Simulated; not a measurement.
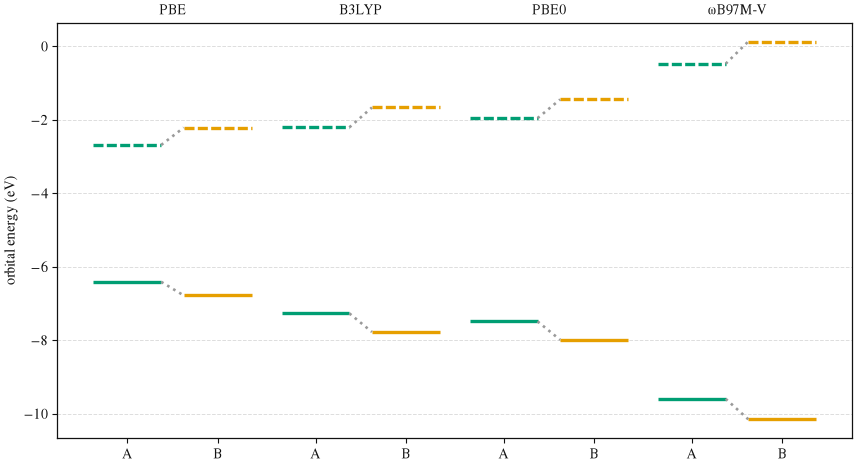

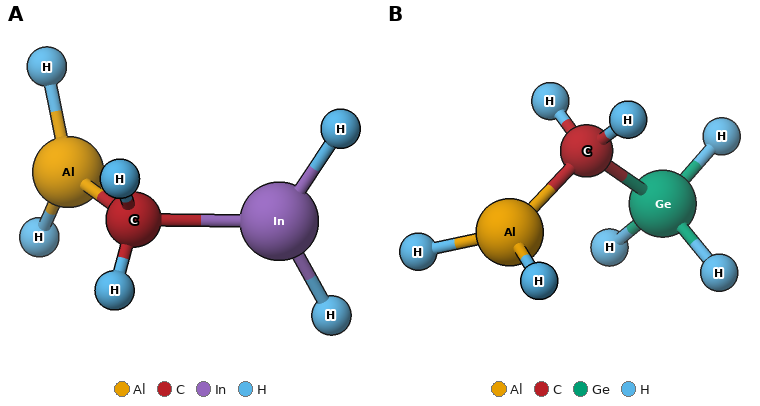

One change: A, CH₆AlIn (SMILES [AlH2][CH2][InH2]), becomes B, CH₇AlGe (SMILES [AlH2][CH2][GeH3]). InH₂ on C is replaced by GeH₃. HOMO (solid) and LUMO (dashed) computed in def2-TZVPP at PBE0-D4/def2-TZVP geometries, both minima by their frequencies, gas phase. Empty levels above zero depend strongly on the basis.

What does the change do to HOMO and LUMO?

PBE: the HOMO falls by 0.37 eV, the LUMO rises by 0.47 eV, and the separation goes from 3.73 to 4.57 eV. B3LYP: the HOMO falls by 0.51 eV, the LUMO rises by 0.54 eV, and the separation goes from 5.06 to 6.11 eV. PBE0: the HOMO falls by 0.50 eV, the LUMO rises by 0.51 eV, and the separation goes from 5.53 to 6.54 eV. ωB97M-V: the HOMO falls by 0.56 eV, the LUMO rises by 0.61 eV, and the separation goes from 9.12 to 10.28 eV.

Do the functionals agree on the effect?

They agree on the direction for both levels; the HOMO shift lies between −0.56 and −0.37 eV and the LUMO shift between 0.47 and 0.61 eV, while the separations themselves differ by up to 5.7 eV between functionals.

Known limits of this run: core potentials past krypton; spin-orbit coupling is left out, and with In it can shift these values.
